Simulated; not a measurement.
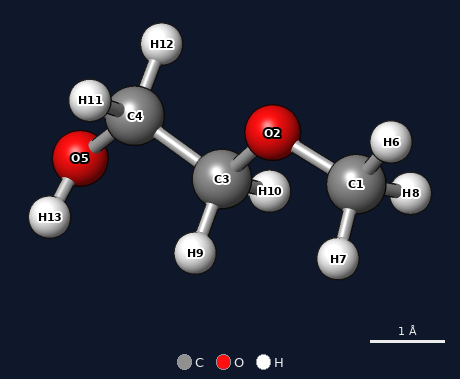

Starting structure of C$_{3}$H$_{8}$O$_{2}$. The picture is a ball-and-stick view, seen at a tilt.

The start comes from PBE-D4/def2-SVP.

Theory: RKS PBE0-D4/def2-TZVP.

The input:
```yaml
crystal:
  periodic: [false, false, false]
  atoms:
    - {symbol: C, position_ang: [1.505998, 1.130320, 0.980412]}
    - {symbol: O, position_ang: [0.165211, 0.843378, 0.671340]}
    - {symbol: C, position_ang: [0.020700, -0.211013, -0.248599]}
    - {symbol: C, position_ang: [-1.465222, -0.412086, -0.544294]}
    - {symbol: O, position_ang: [-1.681050, -1.461516, -1.467480]}
    - {symbol: H, position_ang: [1.514691, 1.970058, 1.703204]}
    - {symbol: H, position_ang: [2.028982, 0.256560, 1.444259]}
    - {symbol: H, position_ang: [2.092125, 1.431829, 0.077157]}
    - {symbol: H, position_ang: [0.450500, -1.166494, 0.159476]}
    - {symbol: H, position_ang: [0.564479, -0.006888, -1.205730]}
    - {symbol: H, position_ang: [-2.008123, -0.556372, 0.421907]}
    - {symbol: H, position_ang: [-1.872738, 0.512926, -1.004418]}
    - {symbol: H, position_ang: [-1.430152, -2.292002, -1.022035]}
basis:
  gaussian: {orbitals: def2-TZVP}
hamiltonian: {xc: pbe0, dispersion: d4}
relax: {f_tol: 0.005, max_steps: 150}
```

What does the optimiser find from here?

Answer. The largest move after the best rigid fit is that of H7, 0.039 Å. By element the largest moves are H 0.039 Å, O 0.023 Å, C 0.021 Å. Among the contacts that change: C1–H7 1.119 → 1.099 Å, C1–H6 1.108 → 1.090 Å, O5–H13 0.975 → 0.960 Å, C3–C4 1.528 → 1.514 Å. The energy falls by 5.69 kJ/mol in 5 geometry steps. The largest force component goes from 0.67 to 0.0011 eV/Å. The run took roughly 60 core-seconds on a shared host.

History of the run:

| step | E − E(0), kJ/mol | largest force component, eV/Å |
| --- | --- | --- |
| 0 | 0.00 | 0.6702 |
| 1 | -5.16 | 0.1832 |
| 2 | -5.68 | 0.0363 |
| 3 | -5.69 | 0.0098 |
| 4 | -5.69 | 0.0071 |
| 5 | -5.69 | 0.0011 |

The structure at the end:

```xyz
13

C     1.5002    1.1216    0.9708
O     0.1623    0.8481    0.6620
C     0.0240   -0.2087   -0.2457
C    -1.4499   -0.4039   -0.5327
O    -1.6682   -1.4497   -1.4525
H     1.5132    1.9513    1.6778
H     1.9925    0.2536    1.4316
H     2.0703    1.4068    0.0758
H     0.4513   -1.1364    0.1738
H     0.5588    0.0014   -1.1842
H    -1.9866   -0.5672    0.4105
H    -1.8547    0.5017   -0.9883
H    -1.4278   -2.2799   -1.0337
```
